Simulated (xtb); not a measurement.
# Frequency calculation of C₂H₄AlBS

The run: frequency calculation of C₂H₄AlBS, SMILES BS[C]1=[CH][AlH]1. Method and program: GFN2-xTB (xtb 6.7.1 later snapshot).

The geometry was optimised with GFN2-xTB.

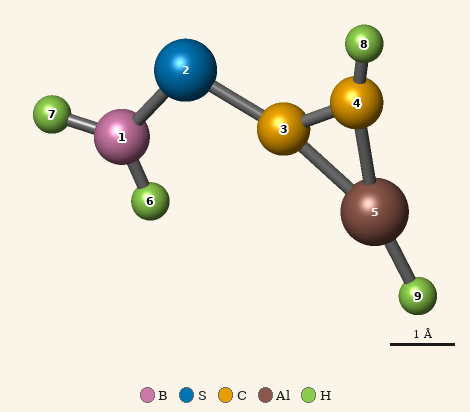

The input geometry (ball-and-stick view, seen at a tilt; atoms are numbered from 1 in the order of the input). Sticks mark near contacts. Bond lengths as drawn: Al–C 1.93 Å, Al–H 1.55 Å, B–H 1.17 Å, B–S 1.75 Å, C–C 1.39 Å, C–H 1.09 Å and C–S 1.79 Å.

### Summary

| quantity | value |
| --- | --- |
| outcome | converged |
| electrons treated | 24 |
| total energy | −11.758809 hartree |
| dispersion energy | −0.005896 hartree |
| basis functions | 36 |
| HOMO | −9.58 eV |
| LUMO | −7.85 eV |
| zero-point energy | 0.047417 hartree |
| dipole moment | 3.32 D |
| wavenumbers, lowest and highest | 49 and 2958 cm⁻¹ |
| hardware | 1 thread of Arm Neoverse N1, 16 GiB of memory available, shared host |
| peak memory | 0.073 GiB |

### Notes

Settings noted for this run: method = gfn2-xtb; task = frequencies; x = {"symmetry_threshold": 0.1}; geo = {"prev": "A"}.

### Input (struc.tmol)
```
$coord
      0.574231077490      2.901126443787     -3.022635833600  b
      1.102674090980     -0.350789860514     -2.849272358927  s
      0.085982538670     -1.061100116239      0.295364193279  c
      0.121225930895     -3.456913794300      1.385225941134  c
     -1.177601731822     -0.972207399336      3.721475451748  al
     -0.258382253020      3.952248806087     -1.261562263539  h
      1.077408452694      3.922674592237     -4.913665869252  h
      0.757950251326     -5.195499623479      0.497602683136  h
     -2.283507254475      0.260460951757      6.147449158759  h
$end
```

### File xtb.inp
```
$symmetry
   desy=0.1
$end
```

Run as:
```bash
xtb struc.tmol -u 0 --hess --input xtb.inp > run.log 2> xtb.err
```

### Log
```
* xtb version 6.7.1
   ID    Z sym.   atoms
    1    5 b      1
    2   16 s      2
    3    6 c      3, 4
    4   13 al     5
    5    1 h      6-9

           -------------------------------------------------
          |                Calculation Setup                |
           -------------------------------------------------

          program call               : xtb struc.tmol -u 0 --hess --input xtb.inp
          coordinate file            : struc.tmol
          omp threads                :                     1

           -------------------------------------------------
          |                 G F N 2 - x T B                 |
           -------------------------------------------------

      * Hamiltonian:
        H0-scaling (s, p, d)           1.850000    2.230000    2.230000
        zeta-weighting                 0.500000
      * Dispersion:
        s8                             2.700000
        a1                             0.520000
        a2                             5.000000
        s9                             5.000000
      * Repulsion:
        kExp                           1.500000    1.000000
        rExp                           1.000000
      * Coulomb:
        alpha                          2.000000
        third order                    shell-resolved
        anisotropic                    true
        a3                             3.000000
        a5                             4.000000
        cn-shift                       1.200000
        cn-exp                         4.000000
        max-rad                        5.000000

          ...................................................
          :                      SETUP                      :
          :.................................................:
          :  # basis functions                  36          :
          :  # atomic orbitals                  34          :
          :  # shells                           16          :
          :  # electrons                        24          :
          :  max. iterations                   250          :
          :  Hamiltonian                  GFN2-xTB          :
          :  restarted?                      false          :
          :  GBSA solvation                  false          :
          :  PC potential                    false          :
          :  electronic temp.          300.0000000     K    :
          :  accuracy                    1.0000000          :
          :  -> integral cutoff          0.2500000E+02      :
          :  -> integral neglect         0.1000000E-07      :
          :  -> SCF convergence          0.1000000E-05 Eh   :
          :  -> wf. convergence          0.1000000E-03 e    :
          :  Broyden damping             0.4000000          :
          :  net charge                          0          :
          :  unpaired electrons                  0          :
          ...................................................

 iter      E             dE          RMSdq      gap      omega  full diag
   1    -11.6361560 -0.116362E+02  0.224E+01    2.49       0.0  T
   2    -11.7653551 -0.129199E+00  0.124E+01    1.62       1.0  T
   3    -11.5912405  0.174115E+00  0.902E+00    1.12       1.0  T
   4    -11.8094598 -0.218219E+00  0.454E+00    1.95       1.0  T
   5    -11.8850559 -0.755961E-01  0.253E+00    1.78       1.0  T
   6    -11.8831714  0.188447E-02  0.178E+00    1.72       1.0  T
   7    -11.8844928 -0.132141E-02  0.108E+00    1.80       1.0  T
   8    -11.8894857 -0.499292E-02  0.341E-01    1.70       1.0  T
   9    -11.8893820  0.103724E-03  0.260E-01    1.75       1.0  T
  10    -11.8896036 -0.221617E-03  0.633E-02    1.73       1.0  T
  11    -11.8896088 -0.513764E-05  0.291E-02    1.73       1.1  T
  12    -11.8896149 -0.616910E-05  0.140E-02    1.72       2.4  T
  13    -11.8896153 -0.410959E-06  0.412E-03    1.73       8.1  T
  14    -11.8896154 -0.151410E-07  0.109E-03    1.73      30.5  T
  15    -11.8896154 -0.713223E-08  0.298E-04    1.73     111.8  T
  16    -11.8896154 -0.148383E-09  0.117E-04    1.73     284.9  T

   *** convergence criteria satisfied after 16 iterations ***

         #    Occupation            Energy/Eh            Energy/eV
      -------------------------------------------------------------
         1        2.0000           -0.6914706             -18.8159
       ...           ...                  ...                  ...
         6        2.0000           -0.4697705             -12.7831
         7        2.0000           -0.4375759             -11.9070
         8        2.0000           -0.4241818             -11.5426
         9        2.0000           -0.4197599             -11.4222
        10        2.0000           -0.3936813             -10.7126
        11        2.0000           -0.3711618             -10.0998
        12        2.0000           -0.3519608              -9.5773 (HOMO)
        13                         -0.2885464              -7.8517 (LUMO)
        14                         -0.2488861              -6.7725
        15                         -0.2345195              -6.3816
        16                         -0.2335343              -6.3548
        17                         -0.2222920              -6.0489
       ...                                ...                  ...
        34                          1.3954314              37.9716
      -------------------------------------------------------------
                  HL-Gap            0.0634144 Eh            1.7256 eV
             Fermi-level           -0.3202536 Eh           -8.7145 eV

 SCC (total)                   0 d,  0 h,  0 min,  0.010 sec
 SCC setup                      ...        0 min,  0.000 sec (  1.065%)
 Dispersion                     ...        0 min,  0.000 sec (  0.504%)
 classical contributions        ...        0 min,  0.000 sec (  0.089%)
 integral evaluation            ...        0 min,  0.001 sec ( 11.494%)
 iterations                     ...        0 min,  0.006 sec ( 63.196%)
 molecular gradient             ...        0 min,  0.002 sec ( 22.706%)
 printout                       ...        0 min,  0.000 sec (  0.811%)

         :::::::::::::::::::::::::::::::::::::::::::::::::::::
         ::                     SUMMARY                     ::
         :::::::::::::::::::::::::::::::::::::::::::::::::::::
         :: total energy             -11.758809337267 Eh    ::
         :: gradient norm              0.000019780538 Eh/a0 ::
         :: HOMO-LUMO gap              1.725594407745 eV    ::
         ::.................................................::
         :: SCC energy               -11.889612968938 Eh    ::
         :: -> isotropic ES            0.048539343666 Eh    ::
         :: -> anisotropic ES          0.003327642711 Eh    ::
         :: -> anisotropic XC         -0.005229285488 Eh    ::
         :: -> dispersion             -0.005895514418 Eh    ::
         :: repulsion energy           0.130803631671 Eh    ::
         :: add. restraining           0.000000000000 Eh    ::
         :: total charge              -0.000000000000 e     ::
         :::::::::::::::::::::::::::::::::::::::::::::::::::::

           -------------------------------------------------
          |                Numerical Hessian                |
           -------------------------------------------------
step length          :   0.00500
SCC accuracy         :   0.30000
Hessian scale factor :   1.00000
frozen atoms in %    :   0.00000    0
RMS gradient         :   0.00002
estimated CPU  time      0.01 min

writing file <hessian>, containing the non-mass-weighted Hessian matrix in atomic units (Eₕ/Bohr²).

 projected vibrational frequencies (cm⁻¹)
eigval :       -0.00    -0.00     0.00     0.00     0.00     0.00
eigval :       48.90   136.67   193.54   322.86   386.31   402.74
eigval :      479.47   492.37   662.26   783.14   798.07   804.50
eigval :      845.19   880.54  1060.75  1157.32  1346.91  1758.39
eigval :     2613.06  2682.26  2958.39
           -------------------------------------------------
          |                Property Printout                |
           -------------------------------------------------

    * Orbital Energies and Occupations

         #    Occupation            Energy/Eh            Energy/eV
      -------------------------------------------------------------
         1        2.0000           -0.6914703             -18.8159
         2        2.0000           -0.5939838             -16.1631
         3        2.0000           -0.5162978             -14.0492
         4        2.0000           -0.5123418             -13.9415
         5        2.0000           -0.4981325             -13.5549
         6        2.0000           -0.4697703             -12.7831
         7        2.0000           -0.4375766             -11.9071
         8        2.0000           -0.4241811             -11.5426
         9        2.0000           -0.4197602             -11.4223
        10        2.0000           -0.3936813             -10.7126
        11        2.0000           -0.3711617             -10.0998
        12        2.0000           -0.3519604              -9.5773 (HOMO)
        13                         -0.2885465              -7.8517 (LUMO)
        14                         -0.2488865              -6.7725
        15                         -0.2345196              -6.3816
        16                         -0.2335345              -6.3548
        17                         -0.2222925              -6.0489
        18                         -0.1522379              -4.1426
        19                         -0.1259073              -3.4261
        20                         -0.1011002              -2.7511
        21                         -0.0439144              -1.1950
        22                         -0.0342249              -0.9313
        23                          0.0243294               0.6620
       ...                                ...                  ...
        34                          1.3954312              37.9716
      -------------------------------------------------------------
                  HL-Gap            0.0634140 Eh            1.7256 eV
             Fermi-level           -0.3202534 Eh           -8.7145 eV

     #   Z          covCN         q      C6AA      α(0)
     1   5          2.780     0.266    17.374     6.969
     2  16          1.891    -0.182   148.773    20.529
     3   6          2.794    -0.078    29.925     8.961
     4   6          2.765    -0.138    31.510     9.193
     5  13          2.566     0.334    95.309    19.984
     6   1          0.939    -0.111     5.962     3.817
     7   1          0.940    -0.106     5.781     3.759
     8   1          0.925     0.050     2.321     2.382
     9   1          0.880    -0.035     3.766     3.038

 Mol. C6AA /au·bohr⁶  :       2047.177735
 Mol. C8AA /au·bohr⁸  :      86192.329095
 Mol. α(0) /au        :         78.633507

Wiberg/Mayer (AO) data.
largest (>0.10) Wiberg bond orders for each atom

 ---------------------------------------------------------------------------
     #   Z sym  total        # sym  WBO       # sym  WBO       # sym  WBO
 ---------------------------------------------------------------------------
     1   5      3.361 --     2      1.340     7      0.978     6      0.970
     2  16      2.515 --     1      1.340     3      1.008
     3   6      3.778 --     4      1.669     5      1.020     2      1.008
     4   6      3.912 --     3      1.669     5      1.129     8      0.935
     5  13      3.192 --     4      1.129     3      1.020     9      0.901
     6   1      0.988 --     1      0.970
     7   1      0.988 --     1      0.978
     8   1      0.998 --     4      0.935
     9   1      0.999 --     5      0.901
 ---------------------------------------------------------------------------

Topologies differ in total number of bonds
Writing topology from bond orders to xtbtopo.mol

molecular dipole:
                 x           y           z       tot (Debye)
Molecule has the following symmetry elements: (sigma)
It seems to be the Cs point group
 q only:       -0.432      -0.053       1.213
   full:       -0.472       0.184       1.204       3.321
molecular quadrupole (traceless):
                xx          xy          yy          xz          yz          zz
 q only:        0.030       0.676      -1.868      -0.508      -0.939       1.839
  q+dip:       -1.442      -0.138      -2.572      -2.399       0.505       4.014
   full:        3.139       2.181      -3.462       1.808      -2.180       0.324

           -------------------------------------------------
          |               Frequency Printout                |
           -------------------------------------------------
 projected vibrational frequencies (cm⁻¹)
eigval :       -0.00    -0.00     0.00     0.00     0.00     0.00
eigval :       48.90   136.67   193.54   322.86   386.31   402.74
eigval :      479.47   492.37   662.26   783.14   798.07   804.50
eigval :      845.19   880.54  1060.75  1157.32  1346.91  1758.39
eigval :     2613.06  2682.26  2958.39
 reduced masses (amu)
    1:      8.98    2:      3.93    3:      9.82    4:     10.56    5:     10.05    6:      5.36
    7:      3.95    8:      3.55    9:      2.56   10:      4.36   11:      1.09   12:      6.81
   13:      1.38   14:      1.19   15:      3.59   16:      1.31   17:      1.36   18:      1.43
   19:      3.87   20:      4.19   21:      1.56   22:      1.22   23:      8.96   24:      1.07
   25:      1.05   26:      1.12   27:      1.09
 IR intensities (km·mol⁻¹)
    1:      0.85    2:      0.87    3:      1.12    4:      0.04    5:      0.25    6:      1.28
    7:      0.23    8:      1.90    9:      3.25   10:      7.57   11:      0.22   12:     20.21
   13:     27.50   14:     38.52   15:     50.01   16:     70.96   17:     86.47   18:     20.52
   19:     13.12   20:      9.64   21:     74.94   22:     88.99   23:    156.45   24:    437.18
   25:     93.65   26:    129.49   27:     51.52
 Raman intensities (Ä⁴*amu⁻¹)
    1:      0.00    2:      0.00    3:      0.00    4:      0.00    5:      0.00    6:      0.00
    7:      0.00    8:      0.00    9:      0.00   10:      0.00   11:      0.00   12:      0.00
   13:      0.00   14:      0.00   15:      0.00   16:      0.00   17:      0.00   18:      0.00
   19:      0.00   20:      0.00   21:      0.00   22:      0.00   23:      0.00   24:      0.00
   25:      0.00   26:      0.00   27:      0.00
 output can be read by thermo (or use thermo option).
 writing <g98.out> molden fake output.
 recommended (thermochemical) frequency scaling factor: 1.0
           -------------------------------------------------
          |             Thermodynamic Functions             |
           -------------------------------------------------

cs  symmetry found (for desy threshold:  0.10E+00) used in thermo

          ...................................................
          :                      SETUP                      :
          :.................................................:
          :  # frequencies                          21      :
          :  # imaginary freq.                       0      :
          :  linear?                             false      :
          :  only rotor calc.                    false      :
          :  symmetry                               cs      :
          :  rotational number                       1      :
          :  scaling factor                  1.0000000      :
          :  rotor cutoff                   50.0000000 cm⁻¹ :
          :  imag. cutoff                  -20.0000000 cm⁻¹ :
          :.................................................:

    mode    ω/cm⁻¹     T·S(HO)/kcal·mol⁻¹    T·S(FR)/kcal·mol⁻¹   T·S(vib)
   ------------------------------------------------------------------------
       1     48.90    -1.44940 ( 47.78%)    -1.06268 ( 52.22%)    -1.24746
       2    136.67    -0.84971 ( 98.24%)    -0.75850 (  1.76%)    -0.84810
       3    193.54    -0.65404 ( 99.56%)    -0.65549 (  0.44%)    -0.65405
   ------------------------------------------------------------------------

   temp. (K)  partition function   enthalpy   heat capacity  entropy
                                   cal/mol     cal/K/mol   cal/K/mol   J/K/mol
 298.15  VIB   40.4                 2584.724     17.058     15.336
         ROT  0.183E+06              888.727      2.981     27.065
         INT  0.740E+07             3473.452     20.039     42.401
         TR   0.296E+26             1481.212      4.968     39.655
         TOT                        4954.6641    25.0072    82.0560   343.3222

       T/K    H(0)-H(T)+PV         H(T)/Eh          T*S/Eh         G(T)/Eh
   ------------------------------------------------------------------------
    298.15    0.789576E-02    0.553127E-01    0.389874E-01    0.163253E-01
   ------------------------------------------------------------------------

         :::::::::::::::::::::::::::::::::::::::::::::::::::::
         ::                  THERMODYNAMIC                  ::
         :::::::::::::::::::::::::::::::::::::::::::::::::::::
         :: total free energy         -11.742484083565 Eh   ::
         ::.................................................::
         :: total energy              -11.758809337232 Eh   ::
         :: zero point energy           0.047416935466 Eh   ::
         :: G(RRHO) w/o ZPVE           -0.031091681799 Eh   ::
         :: G(RRHO) contrib.            0.016325253667 Eh   ::
         :::::::::::::::::::::::::::::::::::::::::::::::::::::

           -------------------------------------------------
          | TOTAL ENERGY              -11.758809337232 Eh   |
          | TOTAL ENTHALPY            -11.703496641908 Eh   |
          | TOTAL FREE ENERGY         -11.742484083565 Eh   |
          | GRADIENT NORM               0.000020573163 Eh/α |
          | HOMO-LUMO GAP               1.725581786461 eV   |
           -------------------------------------------------

------------------------------------------------------------------------
------------------------------------------------------------------------
 total:
 *  cpu-time:     0 d,  0 h,  0 min,  0.387 sec
 * ratio c/w:     1.000 speedup
 SCF:
 *  cpu-time:     0 d,  0 h,  0 min,  0.010 sec
 * ratio c/w:     1.000 speedup
 analytical hessian:
 *  cpu-time:     0 d,  0 h,  0 min,  0.366 sec
 * ratio c/w:     1.000 speedup
```

### Standard error
```
normal termination of xtb
```

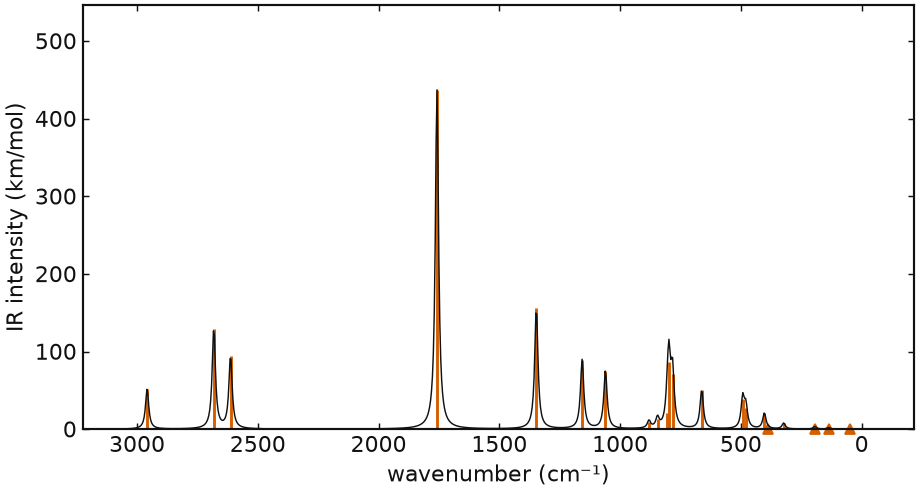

Harmonic infrared spectrum, unscaled: sticks (degenerate modes added up, dark ones marked on the axis) with a Lorentzian envelope of 16 cm⁻¹ full width, scaled to the tallest stick. 21 modes from 49 to 2958 cm⁻¹, none imaginary. The strongest line is at 1758 cm⁻¹ (437 km/mol).

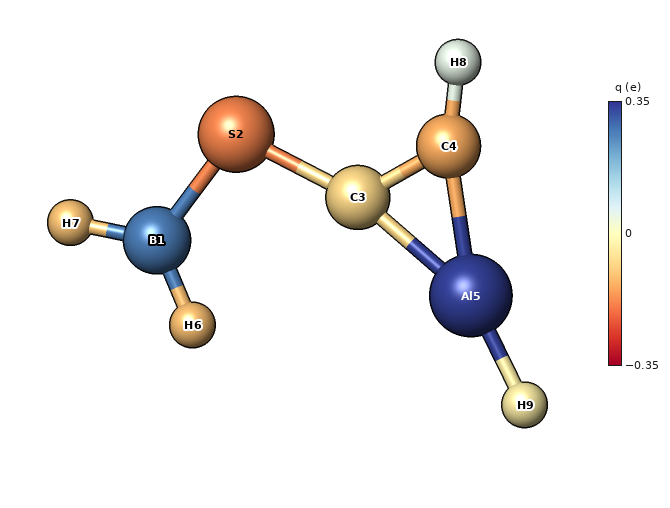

Mulliken charges, as the colour of each atom (ball-and-stick view, seen at a tilt; atoms are numbered from 1 in the order of the input). By element: B +0.27, S −0.18, C −0.14 to −0.08, Al +0.33 and H −0.11 to +0.05 e.
